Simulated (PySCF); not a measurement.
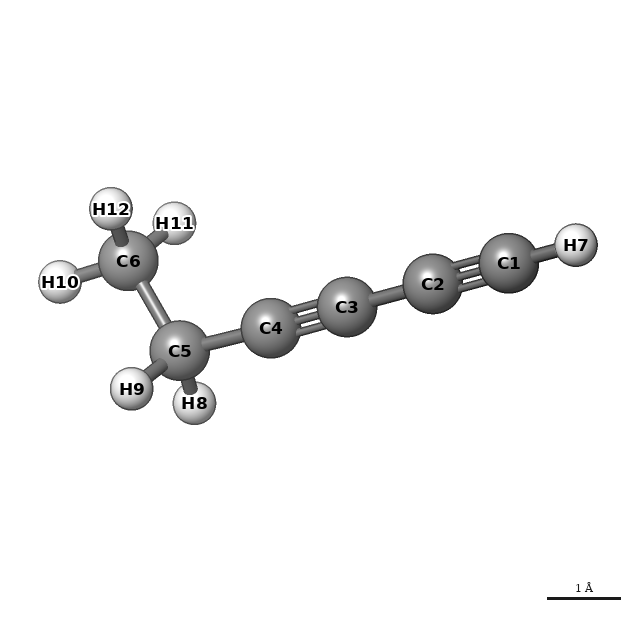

Numbered structure. The geometry was computed by an optimisation with PBE0-D3(BJ)/def2-SVP. No frequency run is at hand to confirm it as a minimum.

Q: Describe the coordination of atom 1.

A: C1 has 2 neighbours (C2 at 1.22, H7 at 1.07 Å); the arrangement is linear.

Q: What is the geometry at C4?

A: C4 has 2 neighbours (C3 at 1.22, C5 at 1.45 Å); the arrangement is linear.

Q: What is the geometry at C6?

A: C6 has 4 neighbours (C5 at 1.53, H10 at 1.10, H11 at 1.10, H12 at 1.10 Å); the arrangement is tetrahedral.

Q: What is the geometry at C2?

A: C2 has 2 neighbours (C1 at 1.22, C3 at 1.37 Å); the arrangement is linear.

The PBE0-D3(BJ)/def2-SVP geometry optimisation behind this (12 atoms in its input) took 12 s of wall time on one thread (processor not recorded).
